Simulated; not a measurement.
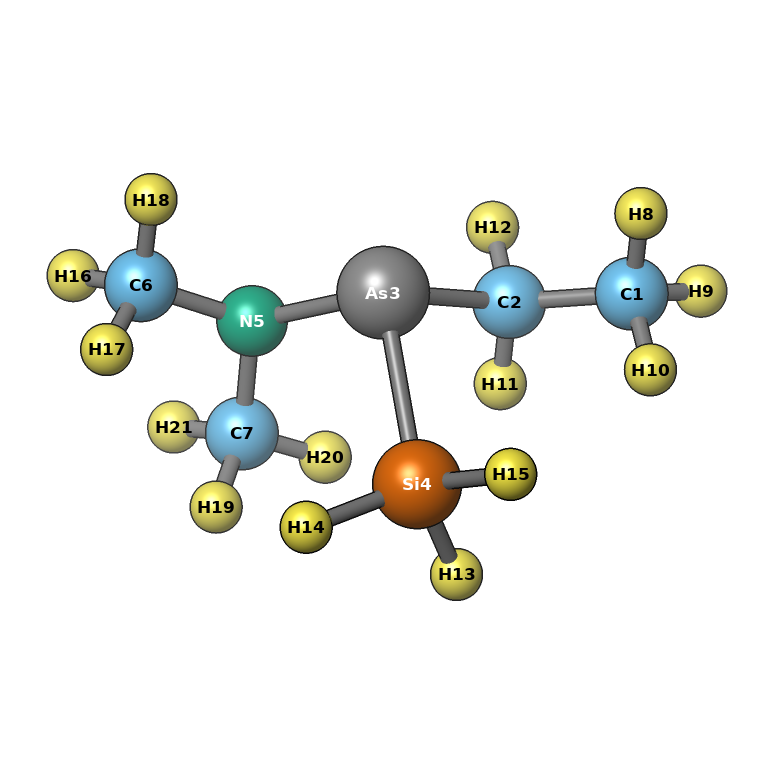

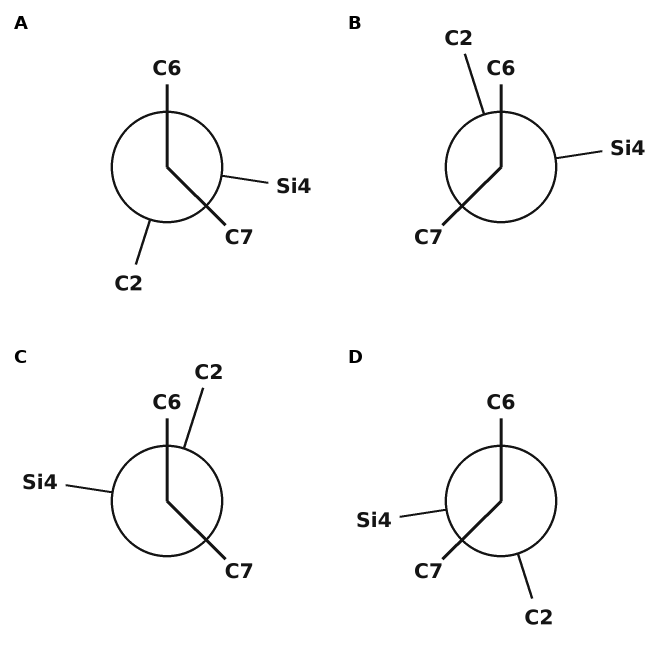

Depth is shown by fading: the farther an atom, the more it takes the colour of the background. Bonds that would overlap in a projection are set slightly apart. The computed structure is the end point of a PBE0-D4/def2-TZVP optimisation. No frequency run is at hand to confirm it as a minimum.

> Which Newman projection shows the view along N5–As3, with N5 in front?

A. The torsion angle C6–N5–As3–Si4 is 99°, about perpendicular.

The PBE0-D4/def2-TZVP relaxation behind this took 15 s of wall time on one NVIDIA H100 GPU, with 4 threads of AMD EPYC 7R13. Shared host and GPU; development build.
